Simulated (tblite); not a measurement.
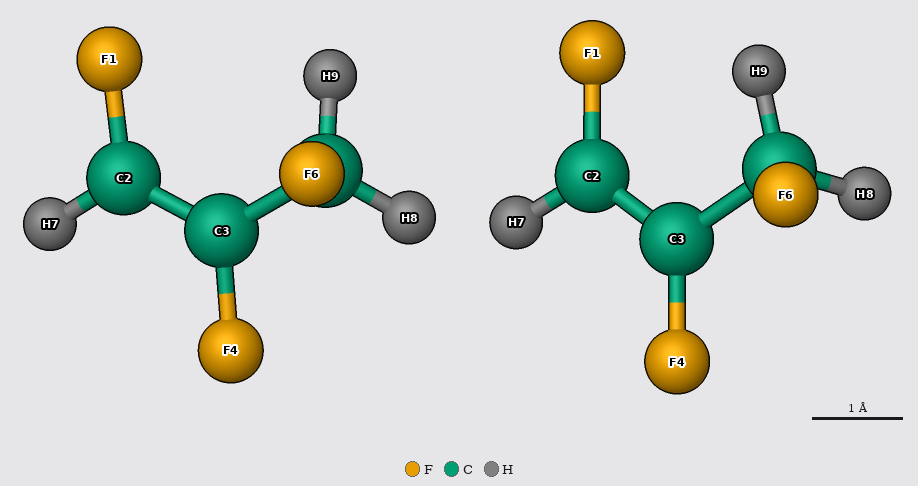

Two geometries of C$_{3}$H$_{3}$F$_{3}$, drawn at one scale. One is the start of a relaxation, the other its converged end. A ball-and-stick model, seen at a tilt.

All numbers below come from GFN2-xTB geometry optimisation, gas phase (tblite 0.8.0). 

Which geometry has the lower energy?

The left one is the relaxed one. After 51 geometry steps the energy has fallen by 25.7 kJ/mol. The atom that moves furthest after the best rigid fit is an H atom (0.39 Å). Largest moves by element: H 0.39 Å, F 0.32 Å, C 0.12 Å. Among the contacts that change: C–F 1.366 → 1.333 Å, C–C 1.515 → 1.499 Å, C–H 1.110 → 1.095 Å, C–F 1.389 → 1.375 Å. Bond angles that change, for instance: C–C–C 115.9° → 126.8°, C–C–H 118.5° → 125.0°, C–C–F 124.1° → 118.0°. Groups turn about C–C by about 25°. The run took 0.27 s on 1 thread of Arm Neoverse N1, with other jobs on the host.
